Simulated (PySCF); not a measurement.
```yaml
atoms:
  - { symbol: C, position_ang: [-2.1857, -1.1724, 0.1017] }
  - { symbol: C, position_ang: [-1.5143, -0.1365, -0.8175] }
  - { symbol: C, position_ang: [-0.2449, 0.3900, -0.2394] }
  - { symbol: C, position_ang: [-0.3150, 1.6089, 0.6100] }
  - { symbol: C, position_ang: [0.9739, -0.3732, -0.4139] }
  - { symbol: C, position_ang: [1.9954, -0.5621, 0.6998] }
  - { symbol: C, position_ang: [2.3472, 0.2745, -0.4827] }
  - { symbol: H, position_ang: [-1.5105, -2.0043, 0.2872] }
  - { symbol: H, position_ang: [-2.4442, -0.7197, 1.0557] }
  - { symbol: H, position_ang: [-3.0936, -1.5556, -0.3588] }
  - { symbol: H, position_ang: [-2.2163, 0.6847, -0.9823] }
  - { symbol: H, position_ang: [-1.3184, -0.6154, -1.7814] }
  - { symbol: H, position_ang: [-0.7053, 2.4564, 0.0385] }
  - { symbol: H, position_ang: [0.6574, 1.8862, 1.0065] }
  - { symbol: H, position_ang: [-0.9968, 1.4610, 1.4537] }
  - { symbol: H, position_ang: [0.8476, -1.2339, -1.0615] }
  - { symbol: H, position_ang: [2.4519, -1.5353, 0.7991] }
  - { symbol: H, position_ang: [1.8092, -0.0693, 1.6412] }
  - { symbol: H, position_ang: [2.4074, 1.3442, -0.3562] }
  - { symbol: H, position_ang: [3.0496, -0.1178, -1.2026] }
```

Geometry: GFN2-xTB.

Method: PySCF, UKS B3LYP, pcH-1 on C H, non-relativistic, mean-field spin-orbit, GIAO.

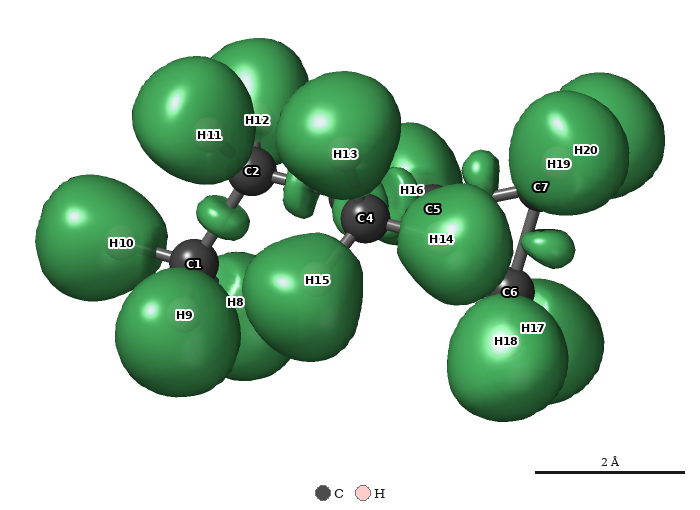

C₇H₁₃ (SMILES CC[C](C)C1CC1) (doublet). Isosurface of the ELF at 0.85 (green), seen from one side. Only the valence region is drawn (cores and ρ < 0.01 e/Å³ removed).

**Where are the electrons localised?**

At this value the surface marks out seven regions between bonded C–C atoms (shared pairs) and 13 regions around hydrogen nuclei. Profiles from the grid: C–C (1.45 Å): the ELF peaks at about 0.95 between the atoms: localised, covalent bonding. C–H (1.08 Å): the ELF climbs to about 1 towards the hydrogen, as it does in any bond to H (an ordinary covalent bond to hydrogen).

Time and hardware: the PySCF run behind this (20 atoms in its input) took 71 s on one thread of Arm Neoverse V2, with a peak memory of 1 GiB. The host was shared, so the time is rough.
